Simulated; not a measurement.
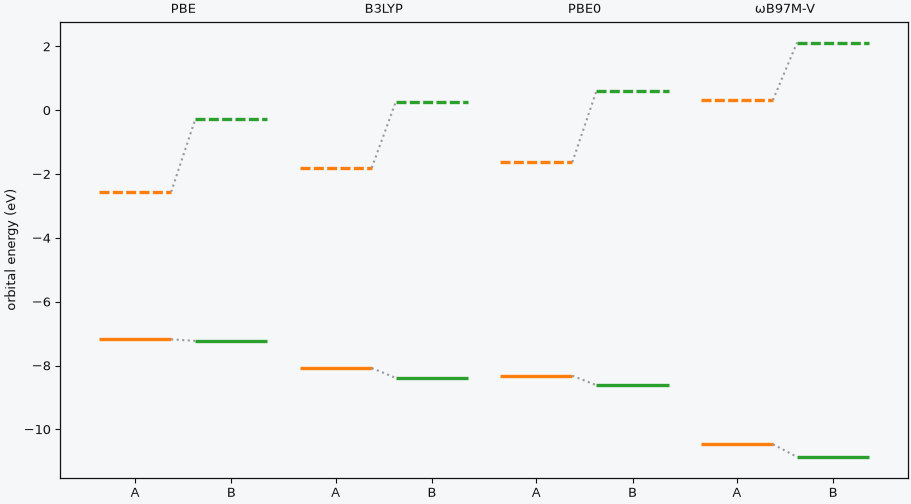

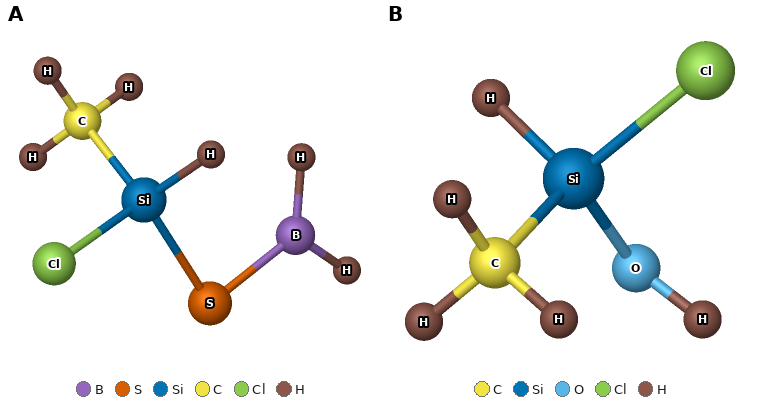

One change: A, CH₆BClSSi (SMILES BS[Si@@H](C)Cl), becomes B, CH₅ClOSi (SMILES C[Si@H](O)Cl). BH₂S (bound through S) on Si is replaced by OH. HOMO (solid) and LUMO (dashed) computed in def2-TZVPP at PBE0-D4/def2-TZVP geometries, both minima by their frequencies, gas phase. Empty levels above zero depend strongly on the basis.

What does the change do to HOMO and LUMO?

PBE: the HOMO falls by 0.05 eV, the LUMO rises by 2.27 eV, and the separation goes from 4.62 to 6.95 eV. B3LYP: the HOMO falls by 0.31 eV, the LUMO rises by 2.07 eV, and the separation goes from 6.28 to 8.66 eV. PBE0: the HOMO falls by 0.30 eV, the LUMO rises by 2.23 eV, and the separation goes from 6.70 to 9.22 eV. ωB97M-V: the HOMO falls by 0.39 eV, the LUMO rises by 1.80 eV, and the separation goes from 10.79 to 12.99 eV.

Do the functionals agree on the effect?

They agree on the direction for both levels; the HOMO shift lies between −0.39 and −0.05 eV and the LUMO shift between 1.80 and 2.27 eV, while the separations themselves differ by up to 6.2 eV between functionals.

Known limits of this run: one conformer of each flexible molecule.
